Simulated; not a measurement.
# 1T-HfO2 on NbC(111): work function and capacitance, part 2 of 7

Aim: how a film of 1T-HfO2 changes the work function of NbC(111), and how thick it looks to a field.

Plane-wave DFT, PBEsol, built-in PAW.

So far, work function, upper face (eV): step 2 (the bare metal) 4.42.

**3. Film on the metal, relaxed, 10 atoms, units 1**

System of this step: 1 unit of 1T-HfO2 on NbC(111). The cell holds 10 atoms: 4 Nb, 3 C, 2 O and 1 Hf. Its edges and angles: a = 3.240 Å, b = 3.240 Å, c = 31.209 Å, α = 90.0°, β = 90.0°, γ = 120.0°. Regions: metal, 7 atoms (4 Nb and 3 C); film, 3 atoms (2 O and 1 Hf). Vacuum lies along c.

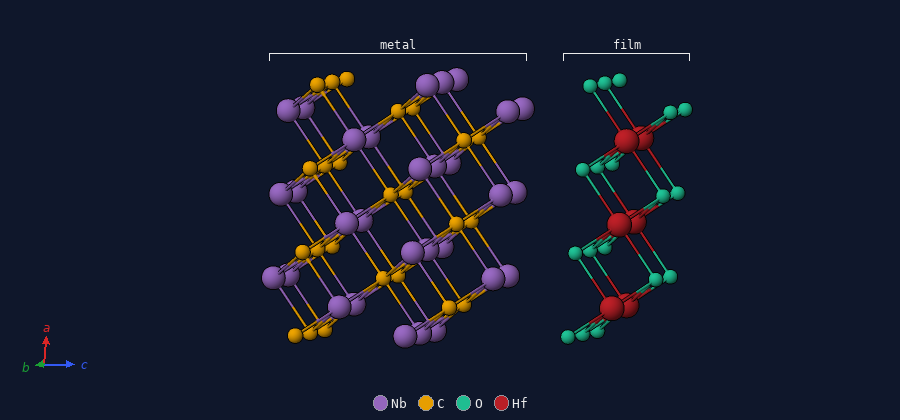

The cell of this step (niobium purple, carbon orange, oxygen teal, hafnium red). Bonds to atoms that aren't drawn are left out. 3×2×1 cells are drawn. Some periodic images of atoms are drawn too.

The structure is relaxed first, because levels and dipoles at a surface follow the positions of the outer atoms.

Contents of input.yaml:

```yaml
crystal:
  lattice:
    - [3.24, 0.0, 0.0]
    - [-1.62, 2.8059223083, 0.0]
    - [0.0, 0.0, 31.2090170808]
  atoms:
    - { symbol: Nb, position: [0.66666667, 0.33333333, 0.2883781946] }
    - { symbol: C, position: [0.0, 0.0, 0.328913628] }
    - { symbol: Nb, position: [0.33333333, 0.66666667, 0.3694490614] }
    - { symbol: C, position: [0.66666667, 0.33333333, 0.4099844948] }
    - { symbol: Nb, position: [0.0, 0.0, 0.4505199283] }
    - { symbol: C, position: [0.33333333, 0.66666667, 0.4910553617] }
    - { symbol: Nb, position: [0.66666667, 0.33333333, 0.5315907951] }
    - { symbol: O, position: [3.3e-09, 0.9999999967, 0.6309210621] }
    - { symbol: Hf, position: [0.3333333333, 0.6666666667, 0.6712714338] }
    - { symbol: O, position: [0.6666666633, 0.3333333367, 0.7116218054] }
kpoints:
  mp_grid: { grid: [12, 12, 1] }
hamiltonian:
  xc: pbesol
scf:
  occupations: { method: fermi_dirac, width: 0.1 }
  convergence: { dr2_threshold: 1.0e-09 }
efield:
  axis: 3
  dipole_correction: true
  ramp_position: 0.97
  ramp_width: 0.06
relax:
  f_tol: 0.005
  max_steps: 90
  constraints: [{ sites: [0, 1, 2] }]
output:
  write_potential: true
  write_density: true
  volumetric_format: npy
```

Started as:

```
dft run input.yaml --threads 4 --pin off --max-ram 8192MiB --backend cpu --events-out ev --progress --plain --runs-dir out
```

Numbers of over 12 decimals in the logs are rounded to 6 here.

Log:

```text
[...]
Crystal: 10 atoms, lattice volume = 283.727 Å³
Basis set: ecut = 420 eV, 5697 PW (Γ), exchange–correlation on 48×48×432 points (8 copies of the dense FFT grid, shifted against one another)
Bands: 62, of which v1, the nominal top of the filled ones, is band 51 counted from 1 (50 counted from 0)
Symmetry: 6 space group operations
[...]
k-points: 19 of 144 (time reversal used)
[...]
SCF iter   1: F=—  HF=-35446.187411 eV  |F-HF|=—  |Δ(HF+E_count)|=         —  Δρ=1.15e-2  dr2=2.46e0  ethr=1.77e-3  p=-0.082 e·Å  D=-5.24e-2 V/Å  ΔV_dip=1.64 eV  dr2_dipole=1.84e-1  V_vac-E_F(+/−)=6.49/4.85 eV  ⟨swp⟩=7.8  Hψ=5549  notcnv=0
[...]
SCF iter  13: F=-35446.049156 eV  HF=-35446.049156 eV  |F-HF|=1.27e-8  |Δ(HF+E_count)|=   5.16e-8  Δρ=3.65e-7  dr2=3.18e-10  ethr=1.00e-12  p=-0.065 e·Å  D=-4.12e-2 V/Å  ΔV_dip=1.29 eV  dr2_dipole=5.32e-12  V_vac-E_F(+/−)=5.81/4.52 eV  ⟨swp⟩=7.5  Hψ=8398  notcnv=0
SCF 1 converged in 13 iterations: F = -35446.049156 eV  dr2 = 3.18e-10
[...]
relax step   1: F+E_penalty+E_count = -35446.04915646 eV  Δ(F+E_penalty+E_count) = +0.000e0 eV  max|allowed force component| = 4.265e0 eV/Å  Δτ_max = 0.0000 Å  (13 SCF iters, accepted)
[...]
SCF iter  15: F=-35447.313151 eV  HF=-35447.313151 eV  |F-HF|=3.57e-10  |Δ(HF+E_count)|=   1.20e-9  Δρ=2.56e-7  dr2=3.70e-10  ethr=1.00e-12  p=0.020 e·Å  D=1.30e-2 V/Å  ΔV_dip=-0.41 eV  dr2_dipole=2.95e-11  V_vac-E_F(+/−)=4.12/4.52 eV  ⟨swp⟩=9.0  Hψ=7942  notcnv=0
SCF 2 converged in 15 iterations: F = -35447.313151 eV  dr2 = 3.70e-10
relax step   2: F+E_penalty+E_count = -35447.31315149 eV  Δ(F+E_penalty+E_count) = -1.264e0 eV  max|allowed force component| = 2.157e0 eV/Å  Δτ_max = 0.1950 Å  (15 SCF iters, accepted)
[...]
SCF iter  12: F=-35447.582739 eV  HF=-35447.582739 eV  |F-HF|=6.55e-11  |Δ(HF+E_count)|=   1.28e-9  Δρ=3.05e-7  dr2=4.12e-10  ethr=1.00e-12  p=0.019 e·Å  D=1.18e-2 V/Å  ΔV_dip=-0.37 eV  dr2_dipole=1.65e-12  V_vac-E_F(+/−)=4.18/4.54 eV  ⟨swp⟩=7.2  Hψ=8387  notcnv=0
SCF 3 converged in 12 iterations: F = -35447.582739 eV  dr2 = 4.12e-10
relax step   3: F+E_penalty+E_count = -35447.58273914 eV  Δ(F+E_penalty+E_count) = -2.696e-1 eV  max|allowed force component| = 5.600e-1 eV/Å  Δτ_max = 0.1986 Å  (12 SCF iters, accepted)
[...]
relax step   4: F+E_penalty+E_count = -35447.60005370 eV  Δ(F+E_penalty+E_count) = -1.731e-2 eV  max|allowed force component| = 1.770e-1 eV/Å  Δτ_max = 0.0469 Å  (10 SCF iters, accepted)
[...]
relax step   5: F+E_penalty+E_count = -35447.60164972 eV  Δ(F+E_penalty+E_count) = -1.596e-3 eV  max|allowed force component| = 1.125e-2 eV/Å  Δτ_max = 0.0114 Å  (9 SCF iters, accepted)
[...]
relax step   6: F+E_penalty+E_count = -35447.60207800 eV  Δ(F+E_penalty+E_count) = -4.283e-4 eV  max|allowed force component| = 1.340e-2 eV/Å  Δτ_max = 0.0383 Å  (11 SCF iters, accepted)
[...]
relax step   7: F+E_penalty+E_count = -35447.60325838 eV  Δ(F+E_penalty+E_count) = -1.180e-3 eV  max|allowed force component| = 4.093e-2 eV/Å  Δτ_max = 0.1975 Å  (14 SCF iters, accepted)
[...]
relax step   8: F+E_penalty+E_count = -35447.60332003 eV  Δ(F+E_penalty+E_count) = -6.165e-5 eV  max|allowed force component| = 6.426e-3 eV/Å  Δτ_max = 0.0315 Å  (11 SCF iters, accepted)
SCF iter   1: F=—  HF=-35447.603385 eV  |F-HF|=—  |Δ(HF+E_count)|=         —  Δρ=3.07e-5  dr2=1.56e-5  ethr=1.41e-8  p=0.025 e·Å  D=1.63e-2 V/Å  ΔV_dip=-0.51 eV  dr2_dipole=5.22e-6  V_vac-E_F(+/−)=4.04/4.55 eV  ⟨swp⟩=2.4  Hψ=2150  notcnv=0
[...]
SCF iter   7: F=-35447.603322 eV  HF=-35447.603322 eV  |F-HF|=1.75e-10  |Δ(HF+E_count)|=   1.33e-9  Δρ=2.32e-7  dr2=2.87e-10  ethr=1.00e-12  p=0.026 e·Å  D=1.64e-2 V/Å  ΔV_dip=-0.51 eV  dr2_dipole=2.97e-11  V_vac-E_F(+/−)=4.04/4.55 eV  ⟨swp⟩=8.4  Hψ=7194  notcnv=0
SCF 9 converged in 7 iterations: F = -35447.603322 eV  dr2 = 2.87e-10
relax step   9: F+E_penalty+E_count = -35447.60332186 eV  Δ(F+E_penalty+E_count) = -1.838e-6 eV  max|allowed force component| = 6.796e-4 eV/Å  Δτ_max = 0.0004 Å  (7 SCF iters, accepted)
NSCF: frozen V_eff on 19 k-points
[...]
SCF converged after 7 iterations
Free energy (F): -35447.603322 eV
[...]
Internal energy: -35447.473608 eV  (E = F + TS)
E sigma→0 (E₀):  -35447.538465 eV
Entropy (-TS):   -0.129714 eV (-12.971 meV/atom)
Fermi energy:    5.250602 eV
Dipole field:    D = 0.016371 V/Å  (p = 0.025669 e·Å, saw-weighted, corrected)
Work function:   Φ+ = 4.0354 eV   Φ− = 4.5463 eV
[...]
--- Forces (eV/Å), atoms counted from 1 ---
  atom   1  Nb     0.00000000    -0.00000000     2.16402869
  atom   2  C     -0.00000000     0.00000000    -1.41456909
  atom   3  Nb    -0.00000000     0.00000000    -0.74916430
  atom   4  C      0.00000000    -0.00000000    -0.00020388
  atom   5  Nb     0.00000000    -0.00000000    -0.00002774
  atom   6  C      0.00000000    -0.00000000     0.00059744
  atom   7  Nb     0.00000000     0.00000000    -0.00067955
  atom   8  O      0.00000000     0.00000000     0.00005802
  atom   9  Hf     0.00000000    -0.00000000     0.00029980
  atom  10  O      0.00000000    -0.00000000    -0.00034436
  max |Σ_I F_I| component: 4.97e-6 eV/Å
--- Band table (eV; the first three rows and the last of 19) ---
  k-point 0: bands = [... 47 lower, 4.2705, 4.2705, 4.4926, 4.8626, 4.9376, 5.3364, 5.3364, 6.0022, ... 7 higher]
  k-point 1: bands = [... 47 lower, 4.0417, 4.4557, 4.4794, 4.9085, 4.9529, 5.3636, 5.3775, 5.7939, ... 7 higher]
  k-point 2: bands = [... 47 lower, 3.4735, 4.4266, 4.6109, 4.9271, 5.0377, 5.4966, 5.6059, 5.9078, ... 7 higher]
  k-point 18: bands = [... 47 lower, 4.3728, 4.5976, 4.8221, 4.8957, 5.9408, 6.3889, 6.6787, 6.7534, ... 7 higher]
--- Relaxed structure (9 steps of the walk, 9 accepted, 0 SCFs on fresh bases) ---
  F+E_penalty+E_count = -35447.60332186 eV   max|allowed force component| = 6.796e-4 eV/Å
  atoms:
    - { symbol: Nb, position: [0.666667, 0.333333, 0.2883781946] }
    - { symbol: C, position: [7.181830025574005e-18, -6.291263798282073e-17, 0.328913628] }
    - { symbol: Nb, position: [0.333333, 0.666667, 0.3694490614] }
    - { symbol: C, position: [0.666667, 0.333333, 0.410358] }
    - { symbol: Nb, position: [8.340291907294012e-18, -6.29126379828207e-17, 0.451458] }
    - { symbol: C, position: [0.333333, 0.666667, 0.493451] }
    - { symbol: Nb, position: [0.666667, 0.333333, 0.527350] }
    - { symbol: O, position: [-1.1102230246251565e-16, 1.000000, 0.633246] }
    - { symbol: Hf, position: [0.333333, 0.666667, 0.663738] }
    - { symbol: O, position: [0.666667, 0.333333, 0.694304] }
```

Run time: 5.9 min. Hardware: 4 threads of AMD EPYC (Zen 3), shared host; peak memory 0.88 GiB; 15 min of CPU time.

Relaxation path:

```csv
step,energy less that of the first step (eV),largest force component (eV/Å)
1,0.0000,4.2647
2,-1.2640,2.1569
3,-1.5336,0.5600
4,-1.5509,0.1770
5,-1.5525,0.0112
6,-1.5529,0.0134
7,-1.5541,0.0409
8,-1.5542,0.0064
9,-1.5542,0.0007
```

The run keeps the 6 symmetry operations that it works with, so distortions that break them were not tested.

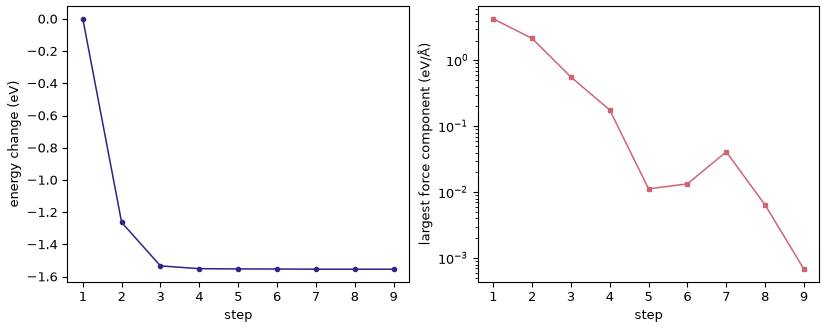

Energy and largest force along the relaxation.

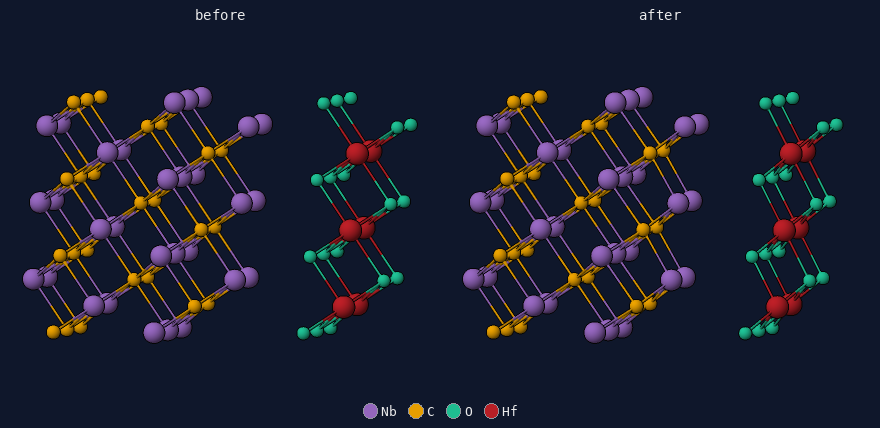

Before and after, at one scale. Bonds to atoms that aren't drawn are left out.

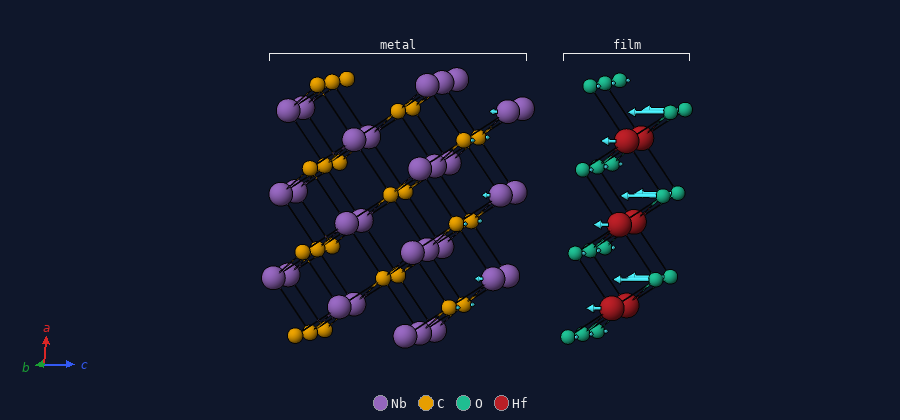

Displacements in the relaxation, exaggerated; the longest in the cell stands for 0.54 Å. Bonds to atoms that aren't drawn are left out. 3×2×1 cells are drawn. Some periodic images of atoms are drawn too.

The atoms that moved most (Å):

```csv
atom,dx,dy,dz,length
O10,0.000,0.000,-0.540,0.540
Hf9,0.000,0.000,-0.235,0.235
Nb7,0.000,0.000,-0.132,0.132
C6,0.000,0.000,0.075,0.075
O8,0.000,0.000,0.073,0.073
Nb5,0.000,0.000,0.029,0.029
C4,0.000,0.000,0.012,0.012
```

The relaxed structure:

```cif
data_structure
_symmetry_space_group_name_H-M 'P 1'
_symmetry_Int_Tables_number 1
_cell_length_a 3.2400
_cell_length_b 3.2400
_cell_length_c 31.2090
_cell_angle_alpha 90.000
_cell_angle_beta 90.000
_cell_angle_gamma 120.000
_cell_volume 283.73
loop_
_atom_site_label
_atom_site_type_symbol
_atom_site_fract_x
_atom_site_fract_y
_atom_site_fract_z
_atom_site_occupancy
Nb1 Nb 0.66667 0.33333 0.28838 1
C2 C 0.00000 0.00000 0.32891 1
Nb3 Nb 0.33333 0.66667 0.36945 1
C4 C 0.66667 0.33333 0.41036 1
Nb5 Nb 0.00000 0.00000 0.45146 1
C6 C 0.33333 0.66667 0.49345 1
Nb7 Nb 0.66667 0.33333 0.52735 1
O8 O 0.00000 0.00000 0.63325 1
Hf9 Hf 0.33333 0.66667 0.66374 1
O10 O 0.66667 0.33333 0.69430 1
```

Numbers from this step:

- energy at zero smearing: -35447.5385 eV
- work function, upper face: 4.035 eV
- work function, lower face: 4.546 eV
- dipole along the normal: 0.02567 e·Å
- step between the vacuum levels: -0.5109 eV

Running mean over 2.53 and then 5.419 Å of the planar mean; the ramp of the sawtooth is left out. Table of electron's electrostatic potential energy less the Fermi level by z:

```csv
z (Å),electron's electrostatic potential energy less the Fermi level (eV)
4,4.46
5,3.88
6,1.96
7,-0.810
8,-3.81
9,-6.82
10,-9.60
11,-11.3
12,-11.8
13,-12.1
14,-12.0
15,-11.0
16,-8.93
17,-7.42
18,-6.98
19,-6.59
20,-5.55
21,-4.62
22,-3.64
23,-1.49
24,1.40
25,3.35
26,3.99
27,4.04
28,4.05
```

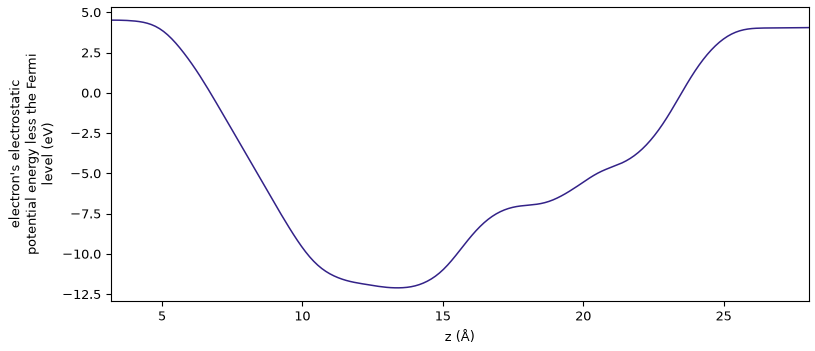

Electron's electrostatic potential energy less the Fermi level, plotted against z.

The relaxation took 9 steps and lowered the energy by 1.6 eV; the largest force on the free atoms ends at 6.8e-4 eV/Å.

The work function is now 4.04 eV, -0.38 eV from the bare metal.

**4. Atoms held, 10 atoms, units 1, field 0.1 V/Å**

A sawtooth potential applies the field, turning back in the middle of the vacuum. With the dipole correction the typed value is the field outside the slab. The induced dipole is small, so the SCF threshold is tight.

Contents of input.yaml:

```yaml
crystal:
  lattice:
    - [3.24, 0.0, 0.0]
    - [-1.62, 2.8059223083, 0.0]
    - [0.0, 0.0, 31.2090170808]
  atoms:
    - { symbol: Nb, position: [0.6666666667, 0.3333333333, 0.2883781946] }
    - { symbol: C, position: [0.0, 0.0, 0.328913628] }
    - { symbol: Nb, position: [0.3333333333, 0.6666666667, 0.3694490614] }
    - { symbol: C, position: [0.6666666667, 0.3333333333, 0.4103583313] }
    - { symbol: Nb, position: [0.0, 0.0, 0.451458067] }
    - { symbol: C, position: [0.3333333333, 0.6666666667, 0.4934512561] }
    - { symbol: Nb, position: [0.6666666667, 0.3333333333, 0.5273496804] }
    - { symbol: O, position: [0.0, 1.0, 0.6332460154] }
    - { symbol: Hf, position: [0.3333333333, 0.6666666667, 0.6637377321] }
    - { symbol: O, position: [0.6666666667, 0.3333333333, 0.6943043439] }
kpoints:
  mp_grid: { grid: [12, 12, 1] }
hamiltonian:
  xc: pbesol
scf:
  occupations: { method: fermi_dirac, width: 0.1 }
  convergence: { dr2_threshold: 1.0e-10 }
efield:
  axis: 3
  dipole_correction: true
  ramp_position: 0.9345
  ramp_width: 0.0867
  amplitude: 0.1
output:
  write_potential: true
  write_density: true
  volumetric_format: npy
```

Log:

```text
[...]
Crystal: 10 atoms, lattice volume = 283.727 Å³
Basis set: ecut = 420 eV, 5697 PW (Γ)
Bands: 62, of which v1, the nominal top of the filled ones, is band 51 counted from 1 (50 counted from 0)
Symmetry: 6 space group operations
[...]
k-points: 19 of 144 (time reversal used)
[...]
SCF iter   1: F=—  HF=-35464.516372 eV  |F-HF|=—  |Δ(HF+E_count)|=         —  Δρ=1.20e-1  dr2=9.70e1  ethr=3.10e-3  p=0.077 e·Å  D=4.92e-2 V/Å  ΔV_dip=-1.53 eV  dr2_dipole=1.89e0  V_vac-E_F(+/−)=6.62/5.37 eV  ⟨swp⟩=8.1  Hψ=5781  notcnv=0
[...]
SCF iter  19: F=-35447.609616 eV  HF=-35447.609616 eV  |F-HF|=1.46e-10  |Δ(HF+E_count)|=  8.73e-11  Δρ=5.52e-8  dr2=3.75e-11  ethr=1.00e-12  p=0.100 e·Å  D=6.37e-2 V/Å  ΔV_dip=-1.99 eV  dr2_dipole=2.59e-12  V_vac-E_F(+/−)=4.72/3.93 eV  ⟨swp⟩=11.1  Hψ=3666  notcnv=0
SCF 1 converged in 19 iterations: F = -35447.609616 eV  dr2 = 3.75e-11
[...]
SCF converged after 19 iterations
Free energy (F): -35447.609616 eV
[...]
Internal energy: -35447.479905 eV  (E = F + TS)
E sigma→0 (E₀):  -35447.544760 eV
Entropy (-TS):   -0.129711 eV (-12.971 meV/atom)
Fermi energy:    5.195700 eV
Dipole field:    D = 0.063689 V/Å  (p = 0.099862 e·Å, saw-weighted, corrected)
Work function:   not extracted (applied field tilts the vacuum); planar V_es + V_field profile in the machine report
[...]
--- Band table (eV; the first three rows and the last of 19) ---
  k-point 0: bands = [... 47 lower, 4.2156, 4.2156, 4.4361, 4.7901, 4.8962, 5.2816, 5.2816, 5.9474, ... 7 higher]
  k-point 1: bands = [... 47 lower, 3.9870, 4.4008, 4.4209, 4.8577, 4.8895, 5.3088, 5.3259, 5.7380, ... 7 higher]
  k-point 2: bands = [... 47 lower, 3.4187, 4.3697, 4.5553, 4.8722, 4.9819, 5.4415, 5.5510, 5.8530, ... 7 higher]
  k-point 18: bands = [... 47 lower, 4.3180, 4.5428, 4.7688, 4.8407, 5.8861, 6.3885, 6.6307, 6.6981, ... 7 higher]
```

The job ended after 76 s (4 threads; peak memory 0.91 GiB; 3.4 min of CPU time).

This step gave:

* energy at zero smearing: -35447.5448 eV
* dipole along the normal: 0.09986 e·Å

The dipole is 0.0999 e·Å.

**5. Atoms held, 10 atoms, units 1, field -0.1 V/Å**

Edit input.yaml of step 4 so:

```diff
@@ -28,3 +28,3 @@
   ramp_width: 0.0867
-  amplitude: 0.1
+  amplitude: -0.1
 output:
```

Log:

```text
[...]
Crystal: 10 atoms, lattice volume = 283.727 Å³
Basis set: ecut = 420 eV, 5697 PW (Γ)
Bands: 62, of which v1, the nominal top of the filled ones, is band 51 counted from 1 (50 counted from 0)
Symmetry: 6 space group operations
[...]
k-points: 19 of 144 (time reversal used)
[...]
SCF iter   1: F=—  HF=-35464.537153 eV  |F-HF|=—  |Δ(HF+E_count)|=         —  Δρ=1.20e-1  dr2=9.79e1  ethr=3.10e-3  p=-0.077 e·Å  D=-4.92e-2 V/Å  ΔV_dip=1.53 eV  dr2_dipole=1.92e0  V_vac-E_F(+/−)=5.38/6.64 eV  ⟨swp⟩=8.2  Hψ=5815  notcnv=0
[...]
SCF iter  18: F=-35447.604478 eV  HF=-35447.604478 eV  |F-HF|=5.09e-11  |Δ(HF+E_count)|=  3.64e-10  Δρ=9.63e-8  dr2=4.59e-11  ethr=1.00e-12  p=-0.048 e·Å  D=-3.09e-2 V/Å  ΔV_dip=0.97 eV  dr2_dipole=1.07e-11  V_vac-E_F(+/−)=3.28/5.12 eV  ⟨swp⟩=10.8  Hψ=3826  notcnv=0
SCF 1 converged in 18 iterations: F = -35447.604478 eV  dr2 = 4.59e-11
[...]
SCF converged after 18 iterations
Free energy (F): -35447.604478 eV
[...]
Internal energy: -35447.474735 eV  (E = F + TS)
E sigma→0 (E₀):  -35447.539607 eV
Entropy (-TS):   -0.129743 eV (-12.974 meV/atom)
Fermi energy:    5.281231 eV
Dipole field:    D = -0.030927 V/Å  (p = -0.048492 e·Å, saw-weighted, corrected)
Work function:   not extracted (applied field tilts the vacuum); planar V_es + V_field profile in the machine report
[...]
--- Band table (eV; the first three rows and the last of 19) ---
  k-point 0: bands = [... 47 lower, 4.3011, 4.3011, 4.5244, 4.9098, 4.9563, 5.3670, 5.3670, 6.0328, ... 7 higher]
  k-point 1: bands = [... 47 lower, 4.0720, 4.4863, 4.5133, 4.9335, 4.9937, 5.3942, 5.4052, 5.8255, ... 7 higher]
  k-point 2: bands = [... 47 lower, 3.5041, 4.4590, 4.6424, 4.9577, 5.0691, 5.5272, 5.6364, 5.9387, ... 7 higher]
  k-point 18: bands = [... 47 lower, 4.4033, 4.6281, 4.8509, 4.9264, 5.9711, 6.3643, 6.7049, 6.7844, ... 7 higher]
```

Elapsed: 60 s, on 4 threads; peak memory 0.91 GiB.

This step gave:

```yaml
energy_at_zero_smearing: -35447.5396 eV
dipole_along_the_normal: -0.04849 e·Å
```

The dipole is -0.0485 e·Å.

[end of part 2 of 7]

[Logs are printed without paths, hosts, clocks, repeated set-up lines and the standing remarks that a program may print on its own settings, such as how far it seeks lower states.]

[Hosts, paths, dates, database ids (printed as entryN), source tags and the programs' standing remarks are cut or masked in the printed files.]

[Maps of the electrostatic potential energy from the program leave out the sawtooth potential of an applied field or a dipole correction, so their vacuum need not be flat; planar profiles and work functions include it.]
